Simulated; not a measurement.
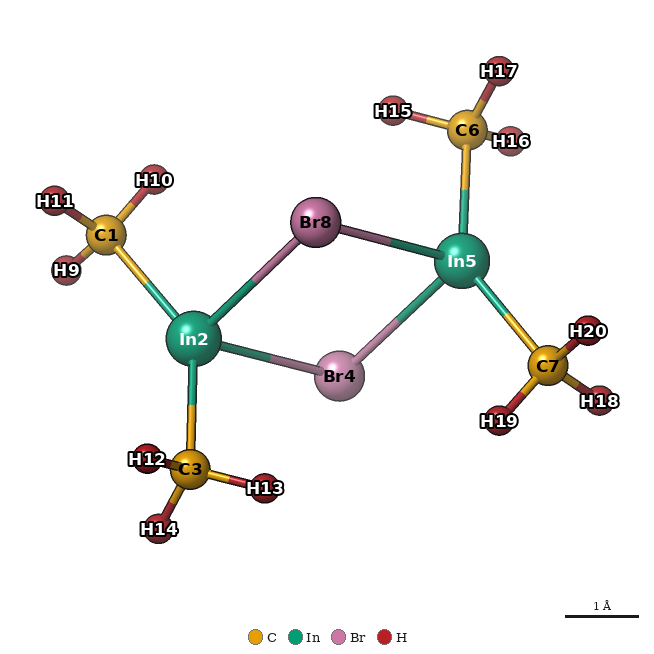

Orthographic view. Atoms fade into the background with distance from the viewer. The computed structure is the end point of a PBE0-D4/def2-TZVP optimisation. No frequency run is at hand to confirm it as a minimum.

List the bonded neighbours of every atom.

C1: In2, H9, H10, H11
In2: C1, C3, Br4, Br8
C3: In2, H12, H13, H14
Br4: In2, In5
In5: Br4, C6, C7, Br8
C6: In5, H15, H16, H17
C7: In5, H18, H19, H20
Br8: In2, In5
(terminal hydrogens appear only as neighbours)

Timing: the PBE0-D4/def2-TZVP relaxation behind this took 55 s of wall time on one NVIDIA H100 GPU, with 4 threads (processor not recorded). Shared GPU; development build.
